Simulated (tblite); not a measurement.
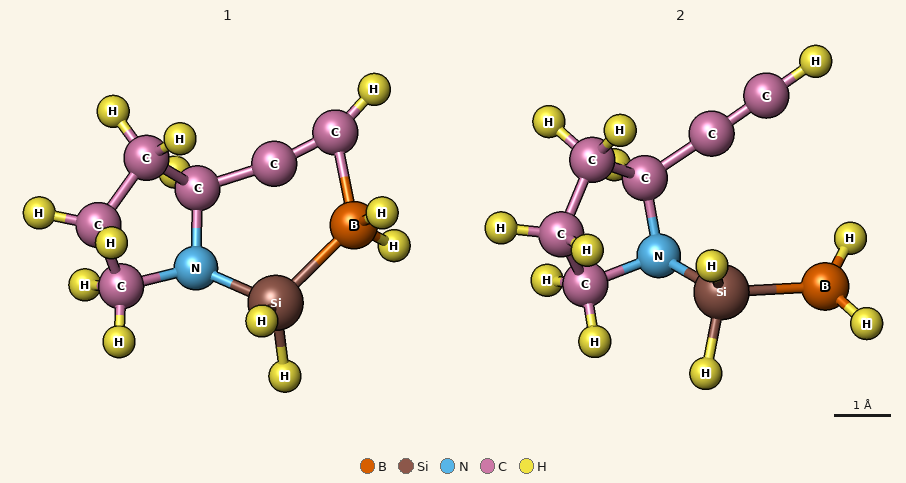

Two geometries of C₆H₁₂BNSi, drawn at one scale. One is the start of a relaxation, the other its converged end. Style: ball-and-stick. Shown at a tilt.

Computed with GFN2-xTB geometry optimisation, gas phase (tblite 0.8.0). 

Which geometry has the lower energy?

Answer. Structure 1 is the relaxed one. The largest move after the best rigid fit is that of an H atom, 2.12 Å. By element the largest moves are H 2.12 Å, B 1.15 Å, C 0.78 Å, N 0.34 Å, Si 0.31 Å. Among the contacts that change: B–C 3.650 → 1.786 Å, B–C 3.483 → 1.884 Å, C–Si 3.069 → 2.633 Å, B–Si 1.935 → 2.007 Å. New bonds form: B–C (3.65 → 1.79 Å). Bond angles that change, for instance: C–C–H 179.7° → 158.3°, Si–N–C 106.8° → 125.0°, Si–B–H 123.8° → 108.5°. Among other motions, torsion angles change about N–Si by about 45°. Over 169 geometry steps the energy falls by 1.029 eV. Cost: 2.8 s on 1 thread of Arm Neoverse N1, with other jobs on the host.
